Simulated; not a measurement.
CuNi2O3

Input

```
crystal:
  lattice:
    - [2.9393142992, 0.0, 0.0]
    - [-1.4696571496, 2.5455208528, 0.0]
    - [0.0, 0.0, 7.2994367327]
  atoms:
    - { symbol: Cu, position: [0.0, 0.0, 0.0], spin: -0.21 }
    - { symbol: Ni, position: [0.3333333333, 0.6666666667, 0.6666225975], spin: 1.44 }
    - { symbol: Ni, position: [0.6666666667, 0.3333333333, 0.3333774025], spin: 1.44 }
    - { symbol: O, position: [0.0, 0.0, 0.5], spin: 0.22 }
    - { symbol: O, position: [0.3333333333, 0.6666666667, 0.1825481623], spin: 0.13 }
    - { symbol: O, position: [0.6666666667, 0.3333333333, 0.8174518377], spin: 0.13 }
basis:
  ecutwfc: 420
kpoints:
  mp_grid: { grid: [12, 12, 4] }
hamiltonian:
  xc: pbe
scf:
  occupations: { method: gaussian, width: 0.1 }
output:
  forces: true
  stress: true
  eigenvalues: true
  populations: true
  write_density: true
  write_potential: true
  elf: true
  volumetric_format: npy
magnetization:
  spin_polarized: true
relax:
  adjacent_minimum: "off"
  f_tol: 0.01
  max_steps: 30
  cell: { stress_tol: 0.1, fix: [volume] }
```

Launched as:

```sh
dft run input.yaml --threads 1 --pin off --max-ram 2560MiB --backend cpu --events-out ev --progress --plain --runs-dir out
```

Below, planes, directions and counts refer to the conventional cell (a = 2.94 Å, b = 2.94 Å, c = 7.30 Å, α = 90.00°, β = 90.00°, γ = 120.00°).

Space group P-3m1; a generated structure, not necessarily the stable one; changed on purpose from its base cell (volume × 0.97, shape and atoms relaxed); computed pressure about 6 GPa in this cell; the SCF solution may not be the lowest one; the program warned that another magnetic order may lie lower; spin-polarised.

These are results of DFT PBE, scalar-relativistic, plane waves, PAW, not measurements.

What will maps of the valence pseudo-density, electron localisation function and spin density show?

Answer. Ni–O (2.03 Å): ρ is about 0.53 e/Å³ halfway; the ELF peaks at about 0.80 in the valence shell of O, 0.6 Å from its nucleus, and is about 0.20 at the midpoint; no localised pair shows between them.
Cu–O (2.15 Å): ρ at the midpoint is about 0.4 e/Å³; the ELF peaks at about 0.80 in the valence shell of O, 0.6 Å from its nucleus, and is about 0.15 at the midpoint (no shared electron pair shows on this line).
Ni–O (2.09 Å): ρ at the midpoint is about 0.45 e/Å³; the ELF peaks at about 0.80 in the valence shell of O, 0.6 Å from its nucleus, and is about 0.15 at the midpoint (no localised pair shows between them).
The largest spin moments sit on Ni: +1.3 μB (×2) in one cell of 6 atoms, with smaller moments on other sites: Cu (up to −0.18 μB) and O (up to +0.20 μB): parallel moments on the main sites in this solution. The cell of the calculation (6 atoms) carries 3.0 μB of net spin moment.

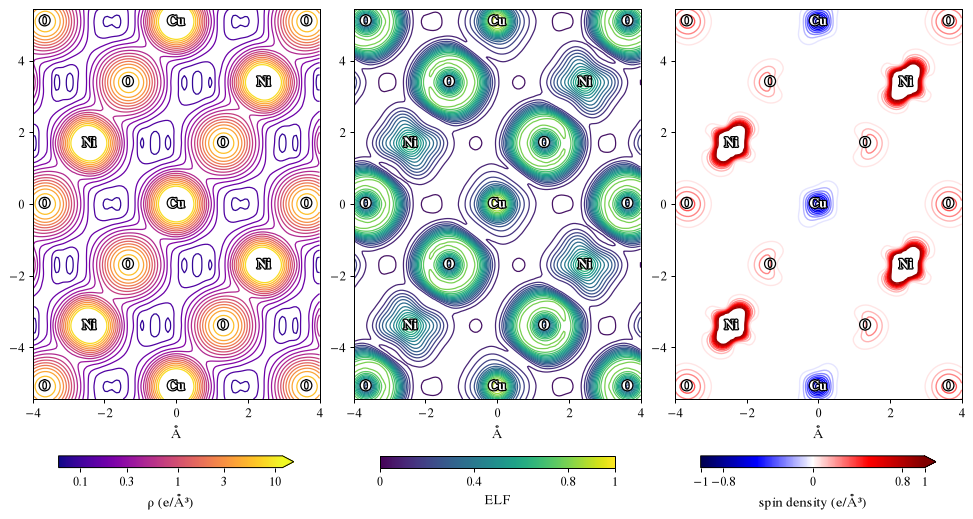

Computed valence pseudo-density, electron localisation function and spin density on the (110) plane of the conventional cell, in this order. 

The PBE fixed-volume relaxation behind this (6 atoms in its input) took 2.6 min on one thread of Intel Xeon Platinum 8259CL (Skylake/Cascade Lake), with a peak memory of 0.63 GiB. The host was shared, so the time is rough. The program was a development build.
